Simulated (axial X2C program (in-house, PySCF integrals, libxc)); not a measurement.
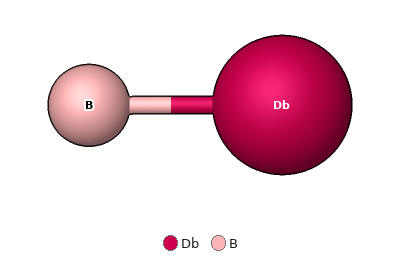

Figure 1. The molecule at the reference distance of 2.036 Å.

## Relativistic diatomic calculation, with input and output: DbB⁻

System: DbB⁻. The reference is closed-shell DbB; the roots are the vertical energy changes on adding an electron to it, which gives states of DbB⁻. The distance is the PBE0 minimum at charge 0.
Method: EOM-EA-CCSD, two-component X2C with atomic mean-field Coulomb and Gaunt terms, Db dyall-acv3z, B dyall-av3z (cores contracted) (axial X2C program (in-house, PySCF integrals, libxc)).

Input file:
```
{"zs": [105, 5], "q": -1, "bas": ["dyall-acv3z", "dyall-av3z"], "r0": 2.34, "eom": "ea", "thr": -2.0, "nmax": 92, "grid": [1, 0.96, 1.045, 0.92, 1.09, 1.15], "rq": 0}
```

The line is the task of a batch: nuclear charges, charge, bases, a first guess of the distance and further settings. This report covers the levels named above. The log is that of the reference distance 2.036 Å.

Hardware: 1 thread of Arm Neoverse V1, 24 GiB of memory available, shared host.

The run was one of a batch that the task file lists, launched with:
```bash
python <driver script> task.json out
```

The program's output:
```
two-component X2C + atomic mean field  HF
basis functions 289  fitting functions 1330  grid points 5080
iter        total energy     max residual
   1     -39655.474978387     2.81e+00
   2     -39655.527828162     1.79e-02
   3     -39655.530224878     9.03e-02
   4     -39655.531619763     6.59e-02
   5     -39655.532489715     4.42e-03
   6     -39655.533185889     4.11e-02
   7     -39655.533512150     2.93e-02
   8     -39655.533699538     4.01e-03
   9     -39655.533810747     1.24e-02
  10     -39655.533873352     1.15e-02
  11     -39655.533920171     2.73e-03
  12     -39655.533936699     1.78e-03
  13     -39655.533942217     1.89e-03
  14     -39655.533944061     6.32e-04
  15     -39655.533944850     2.69e-04
  16     -39655.533945252     4.89e-04
  17     -39655.533945440     2.70e-04
  18     -39655.533945499     2.50e-05
  19     -39655.533945516     5.72e-05
  20     -39655.533945523     4.72e-05
  21     -39655.533945525     1.15e-05
  22     -39655.533945526     3.91e-06
  23     -39655.533945526     3.57e-06
  24     -39655.533945526     9.07e-07
converged
one-electron -53762.63313228  Coulomb 14642.23916158  exact exchange -622.35484664  xc functional 0.00000000  nuclear repulsion 136.45286627  atomic mean-field constant -49.23799446
correlated 16  virtual 372  natural virtual 88  E(MP2) -0.435835356  MP2 remainder -0.104863964
iter   CCSD correlation   residual
   1     -0.322072293   2.28e-01
   2     -0.337333210   1.27e-01
   3     -0.346226790   7.23e-02
   4     -0.347014842   3.38e-02
   5     -0.348271172   1.96e-02
   6     -0.348679016   9.89e-03
   7     -0.348726699   4.64e-03
   8     -0.348820448   2.73e-03
   9     -0.348783236   1.87e-03
  10     -0.348811304   1.34e-03
  11     -0.348793604   9.33e-04
  12     -0.348804485   6.01e-04
  13     -0.348802038   3.73e-04
  14     -0.348804464   2.23e-04
  15     -0.348806093   1.31e-04
  16     -0.348805564   7.55e-05
  17     -0.348805539   4.54e-05
  18     -0.348805307   2.83e-05
  19     -0.348804717   1.80e-05
  20     -0.348804772   1.16e-05
  21     -0.348804580   8.15e-06
  22     -0.348804611   5.74e-06
  23     -0.348804621   4.28e-06
(T) -0.02192212796200455  T1 0.0778  D1 0.1885  max T2 0.054
EOM-EA-CCSD roots
2*Omega      energy/Eh   energy/eV  one-particle weight
    1      -0.03127603     -0.8511      0.918
    1      -0.01872568     -0.5096      0.919
    1       0.00561805      0.1529      0.983
    1       0.01250275      0.3402      0.995
    1       0.01895040      0.5157      0.984
    3      -0.01477238     -0.4020      0.903
    3       0.00331489      0.0902      0.961
    3       0.01846360      0.5024      0.975
    3       0.04993506      1.3588      0.992
    5       0.01527107      0.4155      0.894
    5       0.06111493      1.6630      0.968
    7       0.09623136      2.6186      0.000
```

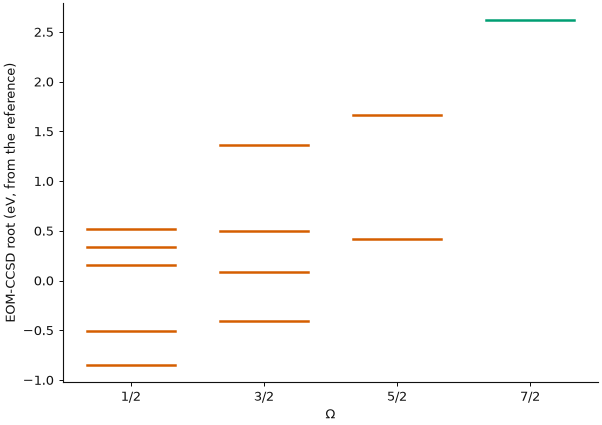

Figure 2. EOM-CCSD roots by Ω at 2.04 Å; roots whose one-particle weight is under 0.8 have the second colour. The lowest has Ω = 1/2 and lies at −0.851 eV, with one-particle weight 0.92. 1 of the 12 roots are less well described at this level.

Summary:

- outcome: converged
- HF energy of the reference DbB: −39655.53395 hartree
- MP2 energy of the reference DbB: −39655.96978 hartree
- CCSD energy of the reference DbB (with the MP2 share of the virtual spinors left out of the coupled-cluster step): −39655.98761 hartree
- CCSD(T) energy of the reference DbB: −39656.00954 hartree
- T1 diagnostic (spinor form; for a closed shell √2 times the usual value): 0.078
- wall time: 29 s
- peak memory: 1.1 GiB
